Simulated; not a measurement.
**Geometry relaxation of CoHO (charge +1)**

- system: CoHO, charge +1, multiplicity 2, SMILES [OH][Co+]
- method: UKS PBE-D4/def2-SVP

The geometry comes from this level: GFN2-xTB. Figures and captions count atoms from 1; the log counts them from 0 in places.

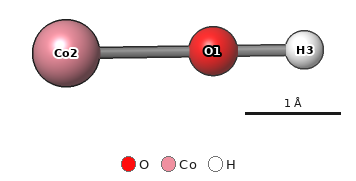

**Figure 1.** The structure as given in the input (ball-and-stick view, seen on its broad side; atoms are numbered from 1 in the order of the input). Sticks mark near contacts.

### Input
```yaml
crystal:
  periodic: [false, false, false]
  atoms:
    - { symbol: O, position_ang: [0.0, 0.0, -0.19678] }
    - { symbol: Co, position_ang: [0.0, 0.0, 1.36052] }
    - { symbol: H, position_ang: [0.0, 0.0, -1.16373] }
magnetization:
  spin_polarized: true
  initial_magnetization: 1
total_charge: 1
basis:
  gaussian: { orbitals: def2-SVP }
hamiltonian:
  xc: pbe
  dispersion: d4
relax:
  f_tol: 0.03
  max_steps: 200
```

Run on 2 threads of Intel Xeon @ 2.70GHz, 189 GiB of memory available, shared host.

Run as:
```bash
dft run input.yaml --threads 2 --pin off --max-ram 5120MiB --backend cpu --events-out ev --progress --plain --runs-dir out
```

### Output
```
The last accepted step is kept in [file] (removed where the run ends without a failure and the disk answers)
Engine: dft, x86_64-unknown-linux-gnu
Functional definition: PBE
  parameter kappa = 0.804
  parameter beta = 0.06672455060314922
  exchange = pbe_x(kappa = kappa, mu = beta*pi^2/3)
  correlation = pbe_c(beta = beta)
587 factors; their error is unknown
mean field evaluation 1: about -39645.6762 eV, gradient 7.2e1 eV
mean field evaluation 2: about -39477.1707 eV, gradient 1.9e2 eV
mean field evaluation 4: about -39664.2140 eV, gradient 1.1e1 eV
mean field evaluation 8: about -39664.2143 eV, gradient 1.1e1 eV
mean field evaluation 16: about -39665.3436 eV, gradient 1.7e-3 eV
mean field evaluation 32: about -39665.3436 eV, gradient 1.7e-6 eV
mean field evaluation 64: about -39665.1230 eV, gradient 3.3e-1 eV
mean field evaluation 96: about -39660.9955 eV, gradient 3.1e1 eV
mean field evaluation 128: about -39665.3130 eV, gradient 1.6e-1 eV
mean field evaluation 160: about -39665.3360 eV, gradient 8.5e-1 eV
mean field evaluation 192: about -39664.0183 eV, gradient 8.8e0 eV
mean field evaluation 224: about -39665.2967 eV, gradient 9.2e-7 eV
mean field evaluation 256: about -39665.3097 eV, gradient 5.0e-1 eV
mean field evaluation 288: about -39665.0430 eV, gradient 5.2e0 eV
mean field evaluation 320: about -39665.3368 eV, gradient 4.8e-1 eV
mean field evaluation 352: about -39664.5857 eV, gradient 1.2e0 eV
mean field evaluation 384: about -39663.0415 eV, gradient 1.2e1 eV
mean field evaluation 416: about -39665.3124 eV, gradient 2.2e0 eV
mean field evaluation 448: about -39664.9912 eV, gradient 4.0e0 eV
mean field evaluation 480: about -39665.2989 eV, gradient 3.0e-1 eV
mean field -39665.34362761 eV, -1457.6744921791 hartree, gradient 4.3e-8 eV, S^2 1.602471; 34 other end points of the search recorded, 0 dependent functions left out
the calculation of the forces begins
reference -39665.34366901 eV, -1457.6744937006 hartree; 18, 17 occupied and 32, 33 virtual orbitals, 587 factors
WARN: the results are in doubt because the forces break the atoms' symmetry
relax step   1: F+E_penalty+E_count = -39665.37272851 eV  Δ(F+E_penalty+E_count) = +0.000e0 eV  max|allowed force component| = 4.873e0 eV/Å  Δτ_max = 0.0000 Å  (1855 SCF iters, accepted)
these checks for a lower state are left out or cut short: starts, cluster_reference, orbital_swaps, neighbouring_geometries, increment
587 factors; their error is unknown
mean field -39665.53358499 eV, -1457.6814729841 hartree, gradient 3.4e-6 eV, S^2 1.624387; 0 other end points of the search recorded, 0 dependent functions left out
[... from here on the field's lines of each further geometry are left out, up to the last ...]
relax step   2: F+E_penalty+E_count = -39665.56246092 eV  Δ(F+E_penalty+E_count) = -1.897e-1 eV  max|allowed force component| = 2.480e0 eV/Å  Δτ_max = 0.0383 Å  (78 SCF iters, accepted)
relax step   3: F+E_penalty+E_count = -39665.64689288 eV  Δ(F+E_penalty+E_count) = -8.443e-2 eV  max|allowed force component| = 6.394e-1 eV/Å  Δτ_max = 0.0389 Å  (143 SCF iters, accepted)
relax step   4: F+E_penalty+E_count = -39665.66942663 eV  Δ(F+E_penalty+E_count) = -2.253e-2 eV  max|allowed force component| = 3.150e-1 eV/Å  Δτ_max = 0.0429 Å  (160 SCF iters, accepted)
relax step   5: F+E_penalty+E_count = -39665.67759860 eV  Δ(F+E_penalty+E_count) = -8.172e-3 eV  max|allowed force component| = 1.680e0 eV/Å  Δτ_max = 0.1958 Å  (88 SCF iters, accepted)
relax step   6: F+E_penalty+E_count = -39665.71753406 eV  Δ(F+E_penalty+E_count) = -3.994e-2 eV  max|allowed force component| = 7.533e-1 eV/Å  Δτ_max = 0.0972 Å  (148 SCF iters, accepted)
relax step   7: F+E_penalty+E_count = -39665.77479052 eV  Δ(F+E_penalty+E_count) = -5.726e-2 eV  max|allowed force component| = 2.959e-1 eV/Å  Δτ_max = 0.0809 Å  (129 SCF iters, accepted)
relax step   8: F+E_penalty+E_count = -39665.79653799 eV  Δ(F+E_penalty+E_count) = -2.175e-2 eV  max|allowed force component| = 1.844e-1 eV/Å  Δτ_max = 0.0454 Å  (73 SCF iters, accepted)
relax step   9: F+E_penalty+E_count = -39665.80984700 eV  Δ(F+E_penalty+E_count) = -1.331e-2 eV  max|allowed force component| = 7.286e-2 eV/Å  Δτ_max = 0.0594 Å  (74 SCF iters, accepted)
relax step  10: F+E_penalty+E_count = -39665.80996721 eV  Δ(F+E_penalty+E_count) = -1.202e-4 eV  max|allowed force component| = 1.238e-2 eV/Å  Δτ_max = 0.0032 Å  (59 SCF iters, accepted)
relax step  11: F+E_penalty+E_count = -39665.81080342 eV  Δ(F+E_penalty+E_count) = -8.362e-4 eV  max|allowed force component| = 4.678e-1 eV/Å  Δτ_max = 0.0000 Å  (1416 SCF iters, accepted)
relax step  12: F+E_penalty+E_count = -39665.81402242 eV  Δ(F+E_penalty+E_count) = -3.219e-3 eV  max|allowed force component| = 2.956e-1 eV/Å  Δτ_max = 0.0046 Å  (129 SCF iters, accepted)
relax step  13: F+E_penalty+E_count = -39665.81649310 eV  Δ(F+E_penalty+E_count) = -2.471e-3 eV  max|allowed force component| = 5.292e-2 eV/Å  Δτ_max = 0.0081 Å  (198 SCF iters, accepted)
relax step  14: F+E_penalty+E_count = -39665.81677308 eV  Δ(F+E_penalty+E_count) = -2.800e-4 eV  max|allowed force component| = 1.688e-1 eV/Å  Δτ_max = 0.0087 Å  (131 SCF iters, accepted)
relax step  15: F+E_penalty+E_count = -39665.81729929 eV  Δ(F+E_penalty+E_count) = -5.262e-4 eV  max|allowed force component| = 4.992e-2 eV/Å  Δτ_max = 0.0047 Å  (128 SCF iters, accepted)
the calculation of the forces begins
reference -39665.78851667 eV, -1457.6908415504 hartree; 18, 17 occupied and 32, 33 virtual orbitals, 587 factors
relax step  16: F+E_penalty+E_count = -39665.81737927 eV  Δ(F+E_penalty+E_count) = -7.997e-5 eV  max|allowed force component| = 9.049e-4 eV/Å  Δτ_max = 0.0036 Å  (120 SCF iters, accepted)
587 factors; their error is unknown
mean field evaluation 1120: about -39645.4684 eV, gradient 4.1e1 eV
mean field evaluation 1152: about -39665.6735 eV, gradient 1.4e0 eV
mean field evaluation 1184: about -39665.7738 eV, gradient 1.6e-4 eV
mean field evaluation 1216: about -39665.7738 eV, gradient 1.5e-2 eV
mean field evaluation 1248: about -39665.6107 eV, gradient 1.4e-1 eV
mean field evaluation 1280: about -39665.7415 eV, gradient 5.8e-1 eV
mean field evaluation 1312: about -39664.6098 eV, gradient 1.1e1 eV
mean field evaluation 1344: about -39664.4061 eV, gradient 9.3e0 eV
mean field evaluation 1376: about -39665.4833 eV, gradient 2.8e0 eV
```

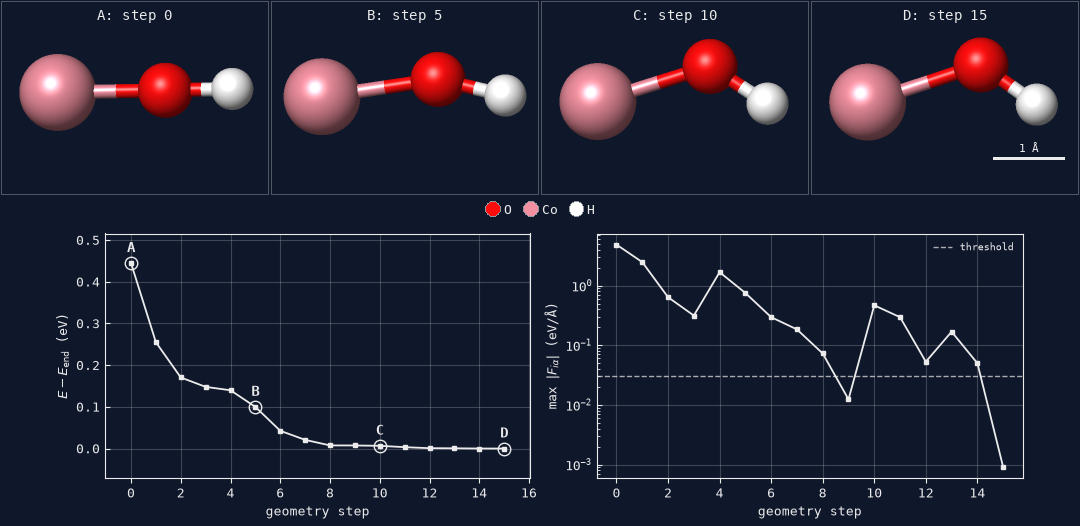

**Figure 2.** Frames of the relaxation (ball-and-stick view, seen at a tilt) above the curves, on which the letters mark them (the first geometry is step 0 here and step 1 in the log).

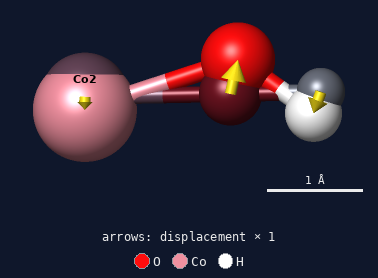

**Figure 3.** Start (faint) and end (solid) with the displacements as yellow arrows, at true length (ball-and-stick view, seen at a tilt). The two geometries are laid on each other by the best rigid fit. The largest move after the best rigid fit is that of O1, 0.37 Å. Largest moves by element: O 0.37 Å, H 0.24 Å, Co 0.14 Å. Distances before and after: O1–Co2 1.557 → 1.720 Å, O1–H3 0.967 → 0.988 Å. Among the angles that change: Co2–O1–H3 180.0° → 127.1°. Over 15 geometry steps the energy falls by 0.445 eV. The largest force component goes from 4.9 to 0.0009 eV/Å. (Atoms are counted from 1 in the order of the input.)

```
mean field -39665.78846577 eV, -1457.6908396800 hartree, gradient 4.6e-6 eV, S^2 1.736298; 19 other end points of the search recorded, 0 dependent functions left out
the calculation of the forces begins
reference -39665.78851667 eV, -1457.6908415504 hartree; 18, 17 occupied and 32, 33 virtual orbitals, 587 factors
Total energy: -39665.81743016 eV, -1457.6919041017 hartree
Atom 0 at     0.004951     0.360265    -0.282096 Å, force     0.000004     0.000258     0.000586 eV/Å
Atom 1 at    -0.001933    -0.140676     1.363701 Å, force     0.000000     0.000024    -0.000905 eV/Å
Atom 2 at    -0.003018    -0.219588    -1.081595 Å, force    -0.000004    -0.000282     0.000319 eV/Å
Dipole moment:    -0.005604    -0.407788     0.379630 e Å
```

### Trajectory as extended XYZ (Å, eV, eV/Å), 16 frames, from step=1 to step=16
```
3
Properties=species:S:1:pos:R:3:forces:R:3 step=1 energy=-39665.37273
O     0.0000    0.0000   -0.1968    0.0026   0.1917  -3.8029
Co    0.0000    0.0000    1.3605   -0.0010  -0.0734   4.8732
H     0.0000    0.0000   -1.1637   -0.0016  -0.1183  -1.0703
3
Properties=species:S:1:pos:R:3:forces:R:3 step=2 energy=-39665.56246
O     0.0000    0.0032   -0.2079    0.0029   0.2088  -2.2960
Co    0.0000   -0.0012    1.3988   -0.0011  -0.0831   2.4802
H     0.0000   -0.0020   -1.1908   -0.0017  -0.1257  -0.1842
3
Properties=species:S:1:pos:R:3:forces:R:3 step=3 energy=-39665.64689
O     0.0002    0.0120   -0.2254    0.0032   0.2292  -0.6394
Co   -0.0001   -0.0046    1.4375   -0.0012  -0.0895   0.5389
H    -0.0001   -0.0073   -1.2121   -0.0019  -0.1397   0.1005
3
Properties=species:S:1:pos:R:3:forces:R:3 step=4 energy=-39665.66943
O     0.0007    0.0537   -0.2350    0.0043   0.3150   0.1305
Co   -0.0003   -0.0203    1.4474   -0.0015  -0.1116  -0.0224
H    -0.0005   -0.0334   -1.2124   -0.0028  -0.2034  -0.1081
3
Properties=species:S:1:pos:R:3:forces:R:3 step=5 energy=-39665.67760
O     0.0034    0.2475   -0.2636   -0.0077  -0.5631   0.1350
Co   -0.0013   -0.0927    1.4677    0.0025   0.1795  -1.6800
H    -0.0021   -0.1548   -1.2042    0.0053   0.3836   1.5450
3
Properties=species:S:1:pos:R:3:forces:R:3 step=6 energy=-39665.71753
O     0.0021    0.1536   -0.2382    0.0025   0.1786  -0.3763
Co   -0.0008   -0.0578    1.4453   -0.0015  -0.1060  -0.3770
H    -0.0013   -0.0958   -1.2071   -0.0010  -0.0726   0.7533
3
Properties=species:S:1:pos:R:3:forces:R:3 step=7 energy=-39665.77479
O     0.0032    0.2333   -0.2519    0.0041   0.2959   0.1809
Co   -0.0012   -0.0888    1.4129   -0.0011  -0.0833  -0.2453
H    -0.0020   -0.1445   -1.1610   -0.0029  -0.2126   0.0644
3
Properties=species:S:1:pos:R:3:forces:R:3 step=8 energy=-39665.79654
O     0.0038    0.2782   -0.2583    0.0023   0.1653   0.0725
Co   -0.0015   -0.1063    1.3946   -0.0007  -0.0492  -0.1844
H    -0.0024   -0.1719   -1.1363   -0.0016  -0.1161   0.1119
3
Properties=species:S:1:pos:R:3:forces:R:3 step=9 energy=-39665.80985
O     0.0046    0.3365   -0.2702   -0.0001  -0.0103   0.0627
Co   -0.0018   -0.1300    1.3642    0.0002   0.0150  -0.0729
H    -0.0028   -0.2065   -1.0941   -0.0001  -0.0047   0.0101
3
Properties=species:S:1:pos:R:3:forces:R:3 step=10 energy=-39665.80997
O     0.0046    0.3383   -0.2695    0.0000  -0.0004  -0.0124
Co   -0.0018   -0.1306    1.3611    0.0000  -0.0024   0.0088
H    -0.0029   -0.2076   -1.0916    0.0000   0.0027   0.0036
3
Properties=species:S:1:pos:R:3:forces:R:3 step=11 energy=-39665.81080
O     0.0046    0.3383   -0.2695    0.0027   0.1956  -0.4590
Co   -0.0018   -0.1306    1.3611   -0.0021  -0.1530   0.4678
H    -0.0029   -0.2076   -1.0916   -0.0006  -0.0425  -0.0087
3
Properties=species:S:1:pos:R:3:forces:R:3 step=12 energy=-39665.81402
O     0.0047    0.3402   -0.2724    0.0019   0.1393  -0.2956
Co   -0.0018   -0.1318    1.3656   -0.0014  -0.1038   0.2782
H    -0.0029   -0.2084   -1.0932   -0.0005  -0.0355   0.0174
3
Properties=species:S:1:pos:R:3:forces:R:3 step=13 energy=-39665.81649
O     0.0048    0.3461   -0.2780    0.0007   0.0529  -0.0218
Co   -0.0019   -0.1348    1.3713   -0.0003  -0.0228  -0.0133
H    -0.0029   -0.2113   -1.0933   -0.0004  -0.0301   0.0351
3
Properties=species:S:1:pos:R:3:forces:R:3 step=14 energy=-39665.81677
O     0.0049    0.3547   -0.2788   -0.0011  -0.0792  -0.1650
Co   -0.0019   -0.1379    1.3681   -0.0002  -0.0124  -0.0038
H    -0.0030   -0.2168   -1.0894    0.0013   0.0916   0.1688
3
Properties=species:S:1:pos:R:3:forces:R:3 step=15 energy=-39665.81730
O     0.0049    0.3577   -0.2811   -0.0003  -0.0212  -0.0291
Co   -0.0019   -0.1395    1.3661    0.0000  -0.0006  -0.0208
H    -0.0030   -0.2182   -1.0849    0.0003   0.0217   0.0499
3
Properties=species:S:1:pos:R:3:forces:R:3 step=16 energy=-39665.81738
O     0.0050    0.3603   -0.2821    0.0000   0.0003   0.0006
Co   -0.0019   -0.1407    1.3637    0.0000   0.0000  -0.0009
H    -0.0030   -0.2196   -1.0816    0.0000  -0.0003   0.0003
```

### Summary

```csv
quantity,value
outcome,converged
total energy,−39665.8174 eV
mean-field energy,−39665.7885 eV
⟨S²⟩,1.736
SCF solution under orbital rotations,stable
largest force (length of the vector) at the end,0.001 eV/Å
wall time,94 s (CPU time 2.8 min)
peak memory,0.14 GiB
```

⟨S²⟩ is 1.74 against 0.75 for a pure state: the solution is spin-contaminated.
